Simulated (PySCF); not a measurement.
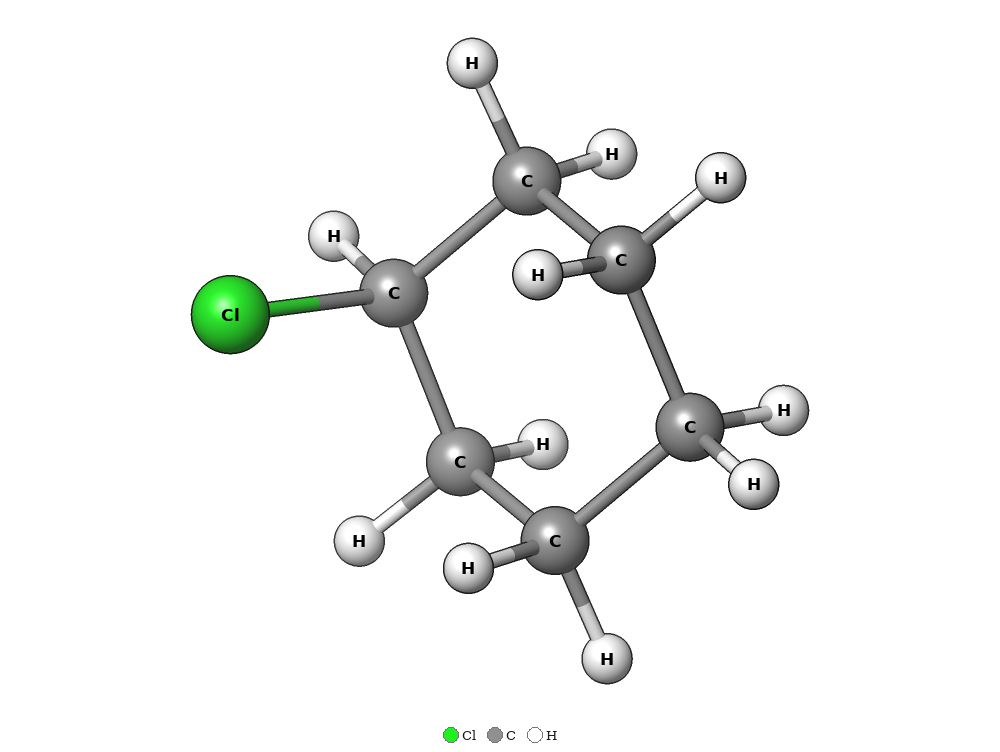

The computed structure is the end point of a PBE0-D3(BJ)/def2-SVP optimisation. No frequency run is at hand to confirm it as a minimum.

Description:

The molecule is C6H11Cl. As SMILES it reads `ClC1CCCCC1`. Independent rings (smallest set): 1 of 6 members. Among its groups: C–Cl bond. This geometry has Cs symmetry. Coordination: 6 C tetrahedral.

The PBE0-D3(BJ)/def2-SVP geometry optimisation behind this (18 atoms in its input) took 66 s on one thread (processor not recorded).
